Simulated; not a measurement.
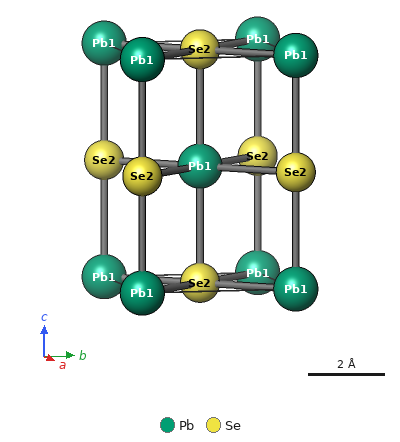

*The structure as given in the input (ball-and-stick view of the cell 2 times as large as that of the calculation, set on its symmetry axes, seen slightly off an axis; atoms are numbered from 1 in the order of the input).*

# Run report: PbSe, single-point calculation (part 1 of 2)

PbSe (I4/mmm, 2 atoms in the cell), computed with DFT, HSE06, plane waves, PAW, no spin polarisation (unnamed code).

The structure was built on a prototype by a generator. The geometry comes from this level: r2SCAN (a point of a series of strains). It belongs to a series of runs on one base structure; here: epitaxial_xy strain -4.0%. Figures and captions count atoms from 1; the log counts them from 0 in places.

**The input**
```yaml
crystal:
  lattice:
    - [0.0, 2.9651541308, 3.1137716549]
    - [2.9651541308, 0.0, 3.1137716549]
    - [2.9651541308, 2.9651541308, 0.0]
  atoms:
    - { symbol: Pb, position: [0.0, 0.0, 0.0] }
    - { symbol: Se, position: [0.5, 0.5, 0.5] }
kpoints:
  mp_grid: { grid: [6, 6, 6] }
  band_path:
    path:
      - [0.0, 0.0, 0.0]
      - [0.5, 0.0, 0.5]
      - [0.625, 0.25, 0.625]
      - [0.375, 0.375, 0.75]
      - [0.5, 0.5, 0.5]
      - [0.5, 0.25, 0.75]
      - [0.0, 0.0, 0.5]
    npoints: 1
hamiltonian:
  xc: hse06
scf:
  occupations: { method: fermi_dirac, width: 0.02 }
  n_extra_bands: 4
output:
  forces: true
  stress: true
  eigenvalues: true
  write_density: true
  write_potential: true
  elf: true
  volumetric_format: npy
```

**The program's output**
```
Warning: output.stress: scf.convergence.dr2_threshold = 1e-7 eV (the SCF's general default) is looser than the 2e-10 eV advised for a printed stress (1e-10 eV for each atom of the cell: 2). What an SCF threshold leaves in a stress goes as its square root, and in the free energy as the threshold itself, and one threshold admits the most on a small cell: of the crystals measured, under no hybrid functional and no lock of the moments, on runs that ended without the residual-converged pass, on stresses that held no estimate of that error, the worst erred by over 100 MPa in a component at 1e-7 eV an atom and by under 5 at 1e-10. Set scf.convergence.dr2_threshold to 2e-10 eV or tighter. The threshold is an SCF's pass mark: one that does not reach it within its budget of iterations ends unconverged, or closes short of it on a stop that the run arms, and scf.convergence.dr2_threshold's page says what that costs each kind of run
Warning: output.stress: scf.exx.energy_threshold = 1e-6 eV is looser than the 2e-8 eV advised for a stress under a hybrid functional (1e-8 eV for each atom of the cell: 2). Every SCF of the exchange loop can meet its threshold on dr2 while the loop round them stops early: no threshold on dr2 bounds what that leaves in the stress. Set scf.exx.energy_threshold to 2e-8 eV or tighter. The threshold is the loop's pass mark: a loop that does not reach it within its budget of cycles ends unconverged, and scf.exx.energy_threshold's page has the law
scf.n_extra_bands = 4 over 15 filled bands (N_el = 30.0): the run solves 19 bands
Engine: dft, x86_64-unknown-linux-gnu
Pseudopotentials: kind: paw
Pseudopotential: Pb, paw, valence charge 14, recommended cutoff 420 eV (normal), Pb.paw
Pseudopotential: Se, paw, valence charge 16, recommended cutoff 420 eV (normal), Se.paw
Functional definition: HSE06
  parameter a = 0.25
  parameter omega = 0.11/bohr
  exchange = pbe_x - a*pbe_x_sr(omega) + a*exact_x_sr(omega)
  correlation = pbe_c
Crystal: 2 atoms, lattice volume = 54.753 Å³
Basis set: ecut = 420 eV, 1071 PW (Γ), exchange–correlation on 60×60×60 points (8 copies of the dense FFT grid, shifted against one another)
Bands: 19, of which v1, the nominal top of the filled ones, is band 15 counted from 1 (14 counted from 0)
Symmetry: 16 space group operations
Space group: I4/mmm (ITA 139), of the structure as read, at distance tolerance 3.8e-5 Å
k-points: 30 of 216
Non-local potential: Pb, projectors of the file, l = 0: 2, l = 1: 2, l = 2: 2, l = 3: 2
Non-local potential: Se, projectors of the file, l = 0: 2, l = 1: 2, l = 2: 3, l = 3: 1
PAW form: soft (Blöchl's): semilocal exchange-correlation on the pseudo side does not see the compensation charge
PAW frozen core: Pb, regenerated for the run's functional, and the local potential with it (the file was generated under x = pbe(κ = 0.804, μ = 0.2195149727645171), c = pbe(β = 0.06672455060314922))
PAW frozen core: Se, regenerated for the run's functional, and the local potential with it (the file was generated under x = pbe(κ = 0.804, μ = 0.2195149727645171), c = pbe(β = 0.06672455060314922))
PAW one-centre angular grid: Pb, 590 points (default); XC on 64 Gauss nodes
PAW one-centre angular grid: Se, 590 points (default); XC on 64 Gauss nodes
Initial density: superposition of atomic densities (neutral atoms: chi_scale 0, normalization atom), corrected by the library's trained network
Initial wavefunctions: pseudopotential atomic-orbital guess
Functional: x = pbe(κ = 0.804, μ = 0.2195149727645171), c = pbe(β = 0.06672455060314922), warm-up for x = pbe(κ = 0.804, μ = 0.2195149727645171) + 0.25 (exact − pbe) at short range (hse, ω = 0.20786987370883472 Å⁻¹), c = pbe(β = 0.06672455060314922); HSE06 as pw.x's `hse` composes it (authors' and Libxc's form: `xc: wpbeh`)
SCF iter   1: F=—  HF=-17376.504529 eV  |F-HF|=—  |Δ(HF+E_count)|=         —  Δρ=8.62e-4  dr2=2.92e-4  ethr=1.77e-3  ⟨swp⟩=8.0  Hψ=2278  notcnv=0
preconditioner: auto → none  [insulator: Δε(μ)=0.052 eV  Ē_g=15.510 eV  σ=0.020 eV  W_gap=0.57  n_scr=14 (ndim 8)  ℏωp=22.4 eV  f_vac=0.017  D(μ)=0.62/eV (n_scr^D=0)]
SCF iter   2: F=—  HF=-17376.504900 eV  |F-HF|=—  |Δ(HF+E_count)|=   3.71e-4  Δρ=3.27e-4  dr2=5.78e-5  ethr=9.74e-7  ⟨swp⟩=4.7  Hψ=2170  notcnv=0  defer=3
iter 3 solved again at ethr=1.41e-8 eV; its pass at ethr=1.93e-7 eV (dr2=4.22e-6 eV) is discarded
SCF iter   3: F=—  HF=-17376.504915 eV  |F-HF|=—  |Δ(HF+E_count)|=   1.42e-5  Δρ=1.47e-4  dr2=4.27e-6  ethr=1.41e-8  ⟨swp⟩=2.8  Hψ=2227  notcnv=0  defer=1
SCF iter   4: F=—  HF=-17376.504927 eV  |F-HF|=—  |Δ(HF+E_count)|=   1.27e-5  Δρ=6.28e-5  dr2=6.90e-7  ethr=1.41e-8  ⟨swp⟩=3.7  Hψ=1206  notcnv=0  defer=1
SCF iter   5: F=—  HF=-17376.504931 eV  |F-HF|=—  |Δ(HF+E_count)|=   3.58e-6  Δρ=1.00e-5  dr2=2.07e-8  ethr=2.30e-9  ⟨swp⟩=3.8  Hψ=1406  notcnv=0
SCF iter   6: F=—  HF=-17376.504931 eV  |F-HF|=—  |Δ(HF+E_count)|=   1.06e-7  Δρ=1.95e-6  dr2=1.71e-9  ethr=6.89e-11  ⟨swp⟩=4.0  Hψ=1608  notcnv=0
SCF iter   7: F=-17376.504931 eV  HF=-17376.504931 eV  |F-HF|=4.37e-11  |Δ(HF+E_count)|=   2.29e-9  Δρ=4.00e-7  dr2=9.25e-11  ethr=5.70e-12  ⟨swp⟩=3.5  Hψ=1243  notcnv=0  defer=1
SCF 1 converged in 7 iterations: F = -17376.504931 eV  dr2 = 9.25e-11
  greatest PAW one-centre occupation: 1.000 electrons in one spin orbital (limit 2), on the Se atom at site 1 (counted from 0), in its partial waves of l = 2
Initial density: handed on by an earlier stage of this run
Initial wavefunctions: those handed on with the density
Functional: x = pbe(κ = 0.804, μ = 0.2195149727645171) + 0.25 (exact − pbe) at short range (hse, ω = 0.20786987370883472 Å⁻¹), c = pbe(β = 0.06672455060314922); HSE06 as pw.x's `hse` composes it (authors' and Libxc's form: `xc: wpbeh`)
Exchange kernel: α = 0.2500, screened, ω = 0.2079 Å⁻¹, Wigner–Seitz truncation, v(0) = 1046.8193 eV·Å³, q-mesh 6×6×6, nearest image of the exchange supercell L = 25.16 Å, pair-density grid 18×18×18, without the augmentation charges, whose exchange is taken in its separable form by FFT convolution over the k-point mesh (sized by the pseudopotential files, 24×24×24 at the most), smooth part of the exact exchange by density-matrix convolution in up to 4.12 GiB of GPU memory as planned if the GPU has room (build and FFT work areas not counted)
Frozen-core exchange: fock
iter 1 solved again at ethr=4.55e-5 eV; its pass at ethr=1.00e-1 eV (dr2=1.37e-2 eV) is discarded
SCF iter   1: F=—  HF=-17381.659120 eV  |F-HF|=—  |Δ(HF+E_count)|=         —  Δρ=5.53e-3  dr2=1.55e-2  ethr=4.55e-5  ⟨swp⟩=5.0  Hψ=3308  notcnv=0
preconditioner: auto → none  [insulator: Δε(μ)=0.401 eV  Ē_g=17.336 eV  σ=0.020 eV  W_gap=1.00  n_scr=14 (ndim 8)  ℏωp=22.4 eV  f_vac=0.017  D(μ)=0.00/eV (n_scr^D=0)]
SCF iter   2: F=—  HF=-17381.650308 eV  |F-HF|=—  |Δ(HF+E_count)|=   8.81e-3  Δρ=2.30e-3  dr2=3.05e-3  ethr=4.55e-5  ⟨swp⟩=3.0  Hψ=1676  notcnv=0
SCF iter   3: F=—  HF=-17381.649936 eV  |F-HF|=—  |Δ(HF+E_count)|=   3.72e-4  Δρ=6.94e-4  dr2=9.40e-4  ethr=5.48e-6  ⟨swp⟩=3.0  Hψ=1286  notcnv=0
SCF iter   4: F=—  HF=-17381.656361 eV  |F-HF|=—  |Δ(HF+E_count)|=   6.43e-3  Δρ=7.58e-4  dr2=3.03e-4  ethr=6.72e-7  ⟨swp⟩=4.3  Hψ=2130  notcnv=0
SCF iter   5: F=—  HF=-17381.656260 eV  |F-HF|=—  |Δ(HF+E_count)|=   1.01e-4  Δρ=1.12e-4  dr2=1.39e-5  ethr=6.72e-7  ⟨swp⟩=3.0  Hψ=1247  notcnv=0
SCF iter   6: F=-17381.656339 eV  HF=-17381.656340 eV  |F-HF|=1.14e-6  |Δ(HF+E_count)|=   8.04e-5  Δρ=7.76e-5  dr2=2.97e-6  ethr=1.29e-8  ⟨swp⟩=4.2  Hψ=1707  notcnv=0
SCF 2 stopped early in 6 iterations: F = -17381.656339 eV  dr2 = 2.97e-6
hybrid outer 1: dexx = +7.217e-3 eV, tail = 5.16e-5 eV
Exchange kernel: α = 0.2500, screened, ω = 0.2079 Å⁻¹, Wigner–Seitz truncation, v(0) = 1046.8193 eV·Å³, q-mesh 6×6×6, nearest image of the exchange supercell L = 25.16 Å, pair-density grid 18×18×18, without the augmentation charges, whose exchange is taken in its separable form by FFT convolution over the k-point mesh (sized by the pseudopotential files, 24×24×24 at the most), smooth part of the exact exchange by density-matrix convolution in up to 4.12 GiB of GPU memory as planned if the GPU has room (build and FFT work areas not counted)
Frozen-core exchange: fock
SCF iter   1: F=—  HF=-17381.656376 eV  |F-HF|=—  |Δ(HF+E_count)|=         —  Δρ=4.47e-5  dr2=6.73e-7  ethr=8.61e-7  ⟨swp⟩=2.7  Hψ=1165  notcnv=0
preconditioner: auto → none  [insulator: Δε(μ)=0.419 eV  Ē_g=17.314 eV  σ=0.020 eV  W_gap=1.00  n_scr=14 (ndim 8)  ℏωp=22.4 eV  f_vac=0.017  D(μ)=0.00/eV (n_scr^D=0)]
SCF iter   2: F=—  HF=-17381.656378 eV  |F-HF|=—  |Δ(HF+E_count)|=   1.13e-6  Δρ=2.63e-5  dr2=1.89e-7  ethr=2.00e-9  ⟨swp⟩=4.0  Hψ=2005  notcnv=0
SCF iter   3: F=—  HF=-17381.656378 eV  |F-HF|=—  |Δ(HF+E_count)|=   5.59e-9  Δρ=1.11e-5  dr2=8.31e-8  ethr=3.87e-10  ⟨swp⟩=2.2  Hψ=1029  notcnv=0
SCF iter   4: F=—  HF=-17381.656378 eV  |F-HF|=—  |Δ(HF+E_count)|=   3.50e-7  Δρ=7.50e-6  dr2=3.25e-8  ethr=6.81e-11  ⟨swp⟩=4.4  Hψ=1951  notcnv=0
SCF iter   5: F=-17381.656378 eV  HF=-17381.656378 eV  |F-HF|=6.62e-10  |Δ(HF+E_count)|=   1.03e-8  Δρ=8.45e-7  dr2=8.52e-10  ethr=6.81e-11  ⟨swp⟩=3.0  Hψ=1098  notcnv=0
SCF 3 converged in 5 iterations: F = -17381.656378 eV  dr2 = 8.52e-10
  Residual-converged pass: ⟨swp⟩=3.1  Hψ=1229  notcnv=0  max |occ|·‖R‖ = 2.4e-6 eV (tolerance 2.4e-6 eV)  dr2=7.77e-10  dr2_onsite=7.84e-10  max |Δocc| = 5.8e-13
```

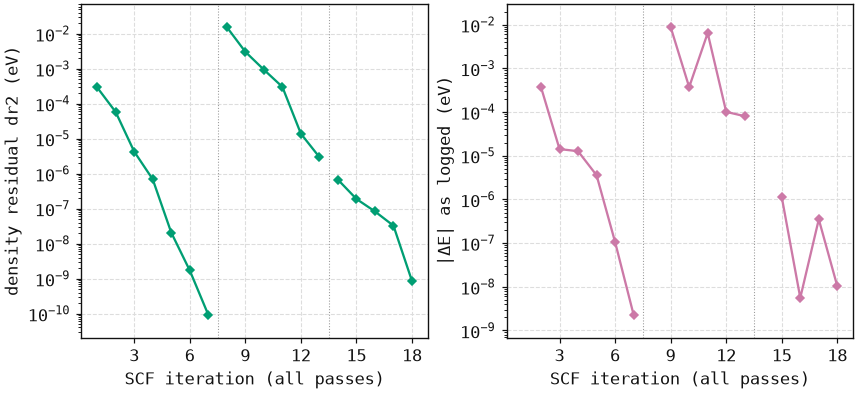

*Convergence of the self-consistent field: density residual dr2 and size of the energy change against the SCF iteration. The run starts with a semilocal functional; after that each stretch between dotted lines is one SCF of the hybrid functional between two exact rebuilds of the exchange operator by the outer loop. Early passes are stopped at a loose threshold.*

The passes take 7, 6 and 5 iterations.

```
hybrid outer 2: dexx = +3.754e-7 eV, tail = 1.44e-8 eV, Δε = 1.75e-3 eV (about 5.35e-5 eV left of the loop's levels)
NSCF: frozen V_eff on 7 k-points
hybrid SCF converged: 2 outer / 11 inner (+7 warm-up), last move |dexx| = 3.75e-7 eV, tail = 1.44e-8 eV
Stability not checked: this state was not tested for a lower state beside it, because the functional holds exact exchange (a hybrid, or Hartree-Fock), whose exchange loop this test does not read (fock_operator; see scf.lower_state_search)
Free energy (F): -17381.656378 eV
Frozen-core exchange: fock
Harris-Foulkes:  -17381.656378 eV  (|F-HF|=6.62e-10)
Internal energy: -17381.656377 eV  (E = F + TS)
E sigma→0 (E₀):  -17381.656378 eV
Entropy (-TS):   -0.000000 eV (-0.000 meV/atom)
Fermi energy:    9.881067 eV
--- Per-component energies (eV) ---
  E_band       = -478.346647
  E_kinetic    = 406.475731
  E_local      = -3458.306798  (includes V_loc(G=0)·N_el)
  E_nonlocal   = -246.544581
  E_hartree    = 1618.981632
  E_xc         = -260.584513
  E_vxc        = -185.871874  (∫ρ·V_xc dr)
  E_exx        = -99.713639  (= α·E_x^exact, valence–valence)
  E_paw        = -12285.257137  (= ΣΔE_a)
  E_vpaw       = -32.636351  (= ΣTr[D̂ρ^β])
  E_aug_tail   = -0.000556  (compensation charges beyond the density's cutoff)
  E_ewald      = -3055.966453
  E_core_change = -0.740068  (= ΣΔE_core)
  E_smearing   = -0.000000  (= −TS)
  E_closure    = 0.000004  (closes the sum)
  Σ components = -17381.656378   (vs F -17381.656378, Δ=0.00e0)
--- Forces (eV/Å), atoms counted from 1 ---
  atom   1  Pb    -0.00000000     0.00000000    -0.00000000
  atom   2  Se     0.00000000     0.00000000     0.00000000
  max |Σ_I F_I| component: 4.10e-29 eV/Å
--- Stress (GPa, compression-positive) ---
        6.944549       0.000000       0.000000
        0.000000       6.944549       0.000000
        0.000000       0.000000      -0.168081
  P = ⅓ Tr σ = 4.5737 GPa (45.737 kbar)
```

Time and hardware: the HSE06 single point behind this (2 atoms in its input) took 30 s of wall time on one NVIDIA H100 GPU, with 2 threads of AMD EPYC 7R13 (Zen 3). The host was shared, and the unnamed code was a development build.
